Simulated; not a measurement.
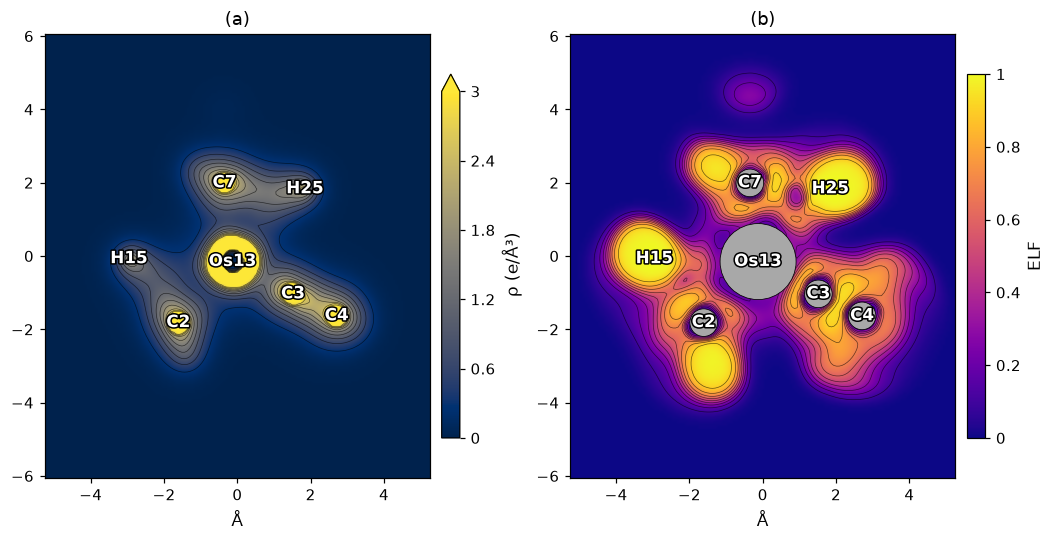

Figure 1: C9H12F3Os (charge −1). (a) electron density; (b) ELF on the plane of atoms C2, Os13 and C3. Grey discs cover the atomic cores in the ELF map.

Geometry: PBE-D3(BJ)/def2-SVPD; core potentials replace the inner electrons of Os.

Theory: isolated molecule in a Gaussian basis; Kohn-Sham density functional theory, functional PBE0.

```yaml
atoms:
  - { symbol: C, position_ang: [-2.9710, -1.4622, 0.4150] }
  - { symbol: C, position_ang: [-2.6943, -1.0989, -0.9549] }
  - { symbol: C, position_ang: [0.0708, 0.5377, -0.6763] }
  - { symbol: C, position_ang: [0.6758, 1.5993, -1.2248] }
  - { symbol: C, position_ang: [-1.6232, -1.8215, -1.5855] }
  - { symbol: C, position_ang: [-0.9235, -2.8516, -0.8518] }
  - { symbol: C, position_ang: [-0.1319, -1.7093, 2.0824] }
  - { symbol: C, position_ang: [1.0006, -1.1929, 1.3136] }
  - { symbol: C, position_ang: [-0.4687, -1.1554, 3.4177] }
  - { symbol: F, position_ang: [-0.2141, 0.1715, 3.5803] }
  - { symbol: F, position_ang: [0.2575, -1.7836, 4.4424] }
  - { symbol: F, position_ang: [-1.7803, -1.3523, 3.7811] }
  - { symbol: Os, position_ang: [-0.8131, -0.8416, 0.2160] }
  - { symbol: H, position_ang: [-3.6535, -0.8201, 0.9884] }
  - { symbol: H, position_ang: [-3.0323, -2.5303, 0.6846] }
  - { symbol: H, position_ang: [-3.1736, -0.2539, -1.4705] }
  - { symbol: H, position_ang: [-1.2720, 0.3870, 1.2215] }
  - { symbol: H, position_ang: [1.4182, 1.4736, -2.0306] }
  - { symbol: H, position_ang: [0.4588, 2.6260, -0.8850] }
  - { symbol: H, position_ang: [-1.2709, -1.4872, -2.5742] }
  - { symbol: H, position_ang: [-0.0298, -3.2883, -1.3226] }
  - { symbol: H, position_ang: [-1.4976, -3.5577, -0.2300] }
  - { symbol: H, position_ang: [-0.2815, -2.8019, 2.0970] }
  - { symbol: H, position_ang: [1.6830, -1.9288, 0.8583] }
  - { symbol: H, position_ang: [1.5150, -0.2923, 1.6845] }
```

> Interpret the plot.

- Atoms in the plane: C, Os and H.
- C–C (1.34 Å): ρ at the midpoint is about 2.3 e/Å³; the ELF peaks at about 0.90 between the atoms (a multiple bond).
- C–Os (1.87 Å): the density is about 1.4 e/Å³ at the midpoint; the ELF peaks at about 0.85 in the valence shell of C, 0.6 Å from its nucleus, and is about 0.35 at the midpoint.

Cost: the run behind this (25 atoms in its input) took 10 s (wall time) on 8 threads of Intel Xeon 6975P-C (Granite Rapids). Command: `dft run input.yaml --threads 8 --pin off --max-ram 20880MiB --events-out events.jsonl --progress --plain --runs-dir runs`. The host was shared, so the time is rough. The program was a development build.
